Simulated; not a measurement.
# How the lattice of Y₂C takes up heat

A single layer of Y₂C with a hexagonal cell, 2.7 Å from its lowest to its highest nuclei; a = 3.549 Å in the plane. The phonons behind the curve were computed with PBE from force constants that density-functional perturbation theory gave on 6 × 6 × 1 wavevectors (a plane-wave cutoff of 420 eV and 18 × 18 × 1 k-points).

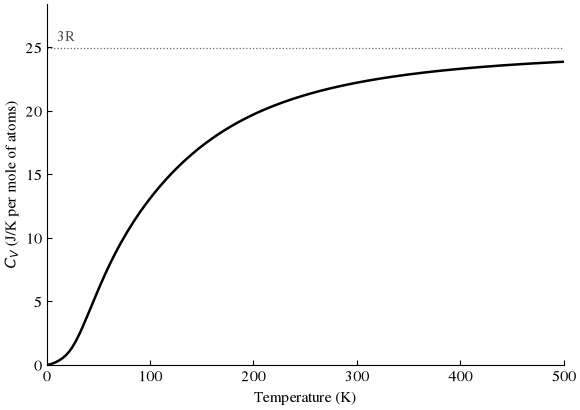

At 300 K the heat capacity is 22.2 J/K per mole of atoms, 89 % of the classical 3R = 24.9. Half of 3R is reached at 94 K and 90 % at 316 K. The highest phonon frequency is 484 cm⁻¹, which corresponds to 697 K: far below that temperature the stiffest modes are hardly excited. All of this is harmonic, at constant volume.

Measured cost: 11 min on 8 threads of Arm Neoverse V2, shared host (DFPT phonons, PBE, Y2C, 3 atoms, k-mesh 18×18×1, cutoff 420 eV, q-mesh 6×6×1).
